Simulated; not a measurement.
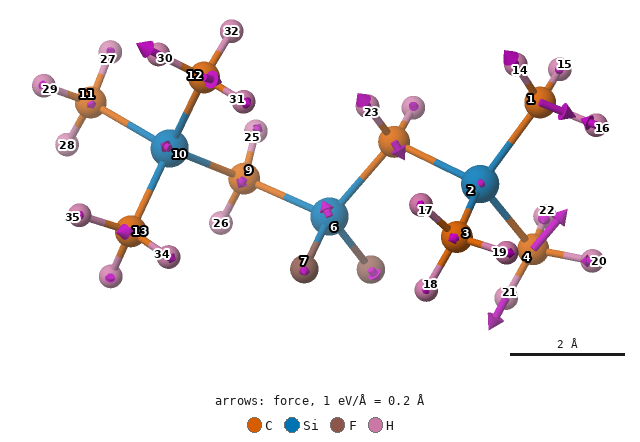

Starting geometry of C8H22F2Si3 (coarse preliminary run) with the computed forces as purple arrows. The picture is a ball-and-stick view, seen at a tilt.

The start comes from a force field.

All numbers below come from RKS PBE-D4/def2-SVP. (force threshold 0.03 eV/Å; at most 200 steps)

Q: What follows when this structure is relaxed?

A: It isn't relaxed: the largest force vector, on a C atom, is 4.73 eV/Å. The final displacements have little in common with the starting forces (cosine between the two patterns 0.02). After 24 geometry steps the energy has fallen by 21.5 kcal/mol. Largest force component: 4.5 eV/Å at the start, 0.022 eV/Å at the end. The forces were under the threshold at step 5 (counted from 0), but the run went on from there. An H atom moves most after the best rigid fit: 1.24 Å. Largest moves by element: H 1.24 Å, C 0.90 Å, F 0.65 Å, Si 0.48 Å. Some distances before and after: C–H 1.025 → 1.109 Å, C–H 1.176 → 1.110 Å, C–H 1.052 → 1.109 Å, C–Si 1.835 → 1.888 Å. Bond angles that change, for instance: Si–C–H 116.8° → 110.4°, Si–C–H 116.5° → 111.3°, C–Si–C 112.3° → 117.2°. Among other motions, groups turn about C–Si by about 25°. The run took about 140 s of wall time on a shared GPU.

Hardware used: one NVIDIA H100 GPU, with 11 threads (processor not recorded). The program was a development build.
